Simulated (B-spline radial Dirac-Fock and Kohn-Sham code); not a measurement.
The ion Lr³⁺, configuration [Rn] 5f13 6d1, which is not the ground configuration. Method: the spherical Dirac–Fock density (average of configuration) (computed with a B-spline radial atomic code).

Before looking at the plot, say what to expect. Its caption: The X-ray form factor f against sin θ/λ.

f starts at 100, the number of electrons, falls to half near sin θ/λ = 0.73 Å⁻¹, and is 61.3 at sin θ/λ = 0.52 Å⁻¹ and 39.4 at sin θ/λ = 1.04 Å⁻¹. The initial fall is set by Σ⟨r²⟩ = 49.0 bohr².

The result:

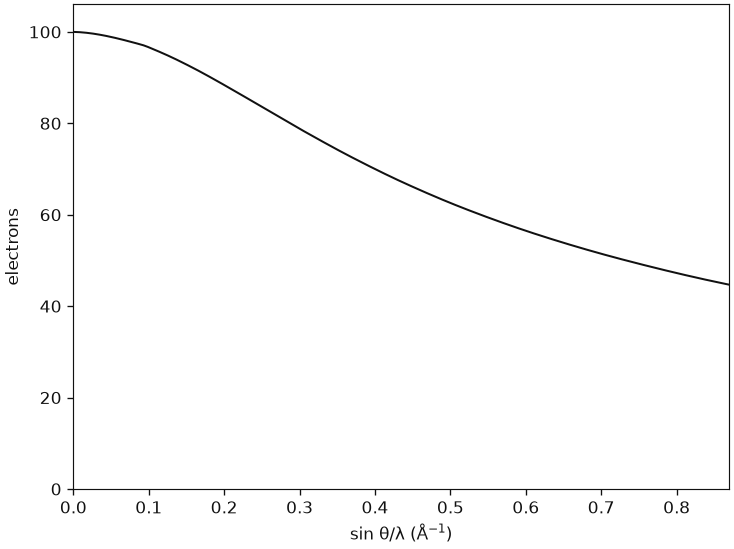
